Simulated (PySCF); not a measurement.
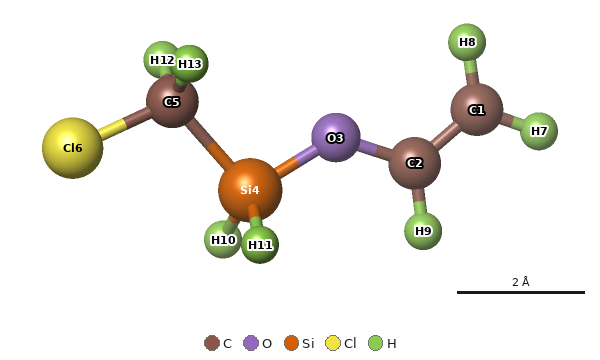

**Figure 1.** The input geometry (ball-and-stick view, seen at a tilt; atoms are numbered from 1 in the order of the input).

Run report: C3H7ClOSi, NMR shielding calculation

C3H7ClOSi, SMILES C=CO[SiH2]CCl, computed with GIAO PBE/pcSseg-1 NMR shielding, non-relativistic, gas phase (PySCF 2.14.0).

The geometry comes from this level: GFN2-xTB. It belongs to a series of runs on one base structure; here: PBE/pcSseg-1; aux def2-qzvpp-jkfit. Figures and captions count atoms from 1; the log counts them from 0 in places.

### The input
```
{"job": {"kind": "nmr", "xc": "PBE", "basis": "pcSseg-1", "pop": false, "scf": {"aux": "def2-qzvpp-jkfit"}}, "charge": 0, "multiplicity": 1}
C      2.800599     0.313506     0.196736
C      1.739514    -0.426193    -0.070243
O      0.481696     0.054111     0.042826
Si    -0.960655    -0.642390    -0.222153
C     -2.150296     0.781208     0.191001
Cl    -3.814406     0.197647    -0.046666
H      3.791706    -0.086766     0.101117
H      2.700235     1.335178     0.517118
H      1.817443    -1.457337    -0.393064
H     -1.113833    -1.051212    -1.618586
H     -1.185337    -1.776196     0.674910
H     -2.029453     1.645099    -0.458191
H     -2.081601     1.113832     1.224077
```

The first line tells a small driver script what to run in PySCF; the rest is the geometry in Å.

Launched with:
```bash
OMP_NUM_THREADS=1 python <driver script> task.json out
```

### Log
```
final grid: 106112 points
cycle   1  E = -942.6994267332  dE =  5.824e-01  |g| = 7.876e-01  |ddm| = 3.291e+00
cycle   2  E = -942.3442651962  dE =  3.552e-01  |g| = 1.546e+00  |ddm| = 2.283e+00
cycle   3  E = -942.8102553735  dE = -4.660e-01  |g| = 2.333e-01  |ddm| = 1.866e+00
cycle   4  E = -942.8188367550  dE = -8.581e-03  |g| = 1.175e-01  |ddm| = 2.765e-01
cycle   5  E = -942.8217637778  dE = -2.927e-03  |g| = 5.359e-02  |ddm| = 1.368e-01
cycle   6  E = -942.8225263999  dE = -7.626e-04  |g| = 1.046e-02  |ddm| = 5.079e-02
cycle   7  E = -942.8225526132  dE = -2.621e-05  |g| = 2.521e-03  |ddm| = 1.057e-02
cycle   8  E = -942.8225539006  dE = -1.287e-06  |g| = 7.866e-04  |ddm| = 2.868e-03
cycle   9  E = -942.8225540414  dE = -1.408e-07  |g| = 2.738e-04  |ddm| = 9.223e-04
cycle  10  E = -942.8225540596  dE = -1.818e-08  |g| = 5.921e-05  |ddm| = 2.658e-04
cycle  11  E = -942.8225540605  dE = -8.429e-10  |g| = 2.029e-05  |ddm| = 7.757e-05
converged SCF energy = -942.8225540605

GIAO shielding tensors (ppm)
atom      isotropic    diamagn.    paramagn.     s11        s22        s33       span
  0 C       83.289     254.302    -171.013    -18.249    111.289    156.827    175.077
  1 C       33.014     250.761    -217.747    -68.604     65.961    101.685    170.288
  2 O      210.773     400.834    -190.061    119.101    234.673    278.544    159.443
  3 Si     363.619     881.508    -517.889    330.330    341.821    418.704     88.374
  4 C      152.872     251.916     -99.044    129.994    135.678    192.943     62.949
  5 Cl     958.904    1144.168    -185.264    838.835    922.300   1115.576    276.741
  6 H       27.144      28.307      -1.163     25.012     26.386     30.033      5.021
  7 H       26.879      31.789      -4.909     23.997     25.575     31.067      7.070
  8 H       25.045      29.794      -4.749     21.856     24.774     28.505      6.649
  9 H       26.655      29.451      -2.796     23.306     25.852     30.807      7.501
 10 H       26.655      29.439      -2.784     23.306     25.850     30.808      7.502
 11 H       28.364      30.571      -2.207     22.492     27.686     34.914     12.422
 12 H       28.367      30.542      -2.176     22.503     27.688     34.909     12.407
```

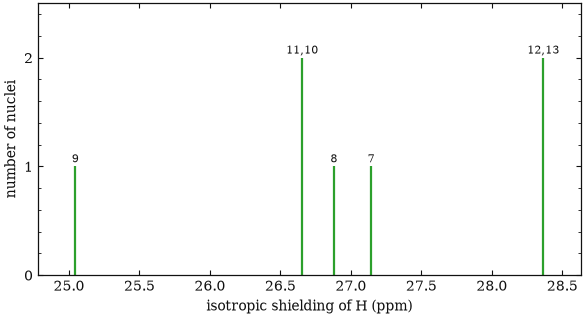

**Figure 2.** Isotropic shieldings of the hydrogen nuclei in this fixed geometry, labelled by atom number; shielding grows to the right, so chemical shift grows to the left. The least shielded is H9 (25.0 ppm), the most shielded H13 (28.4 ppm).

### Results in brief

- outcome: converged
- total energy: −942.822554 hartree
- HOMO: −5.92 eV
- LUMO: −0.70 eV
- dipole moment: 1.49 D
- isotropic shielding, C: 33.0 to 152.9 ppm
- isotropic shielding, O: 210.8 ppm
- isotropic shielding, Si: 363.6 ppm
- isotropic shielding, Cl: 958.9 ppm
- isotropic shielding, H: 25.0 to 28.4 ppm
- hardware: 1 CPU thread, shared host
- wall time: 15 s
- peak memory: 0.67 GiB

### Notes

Settings chosen away from the usual ones: PBE/pcSseg-1; aux def2-qzvpp-jkfit.

Hardware: one thread of Intel Xeon Platinum 8488C. The machine was shared with other jobs.
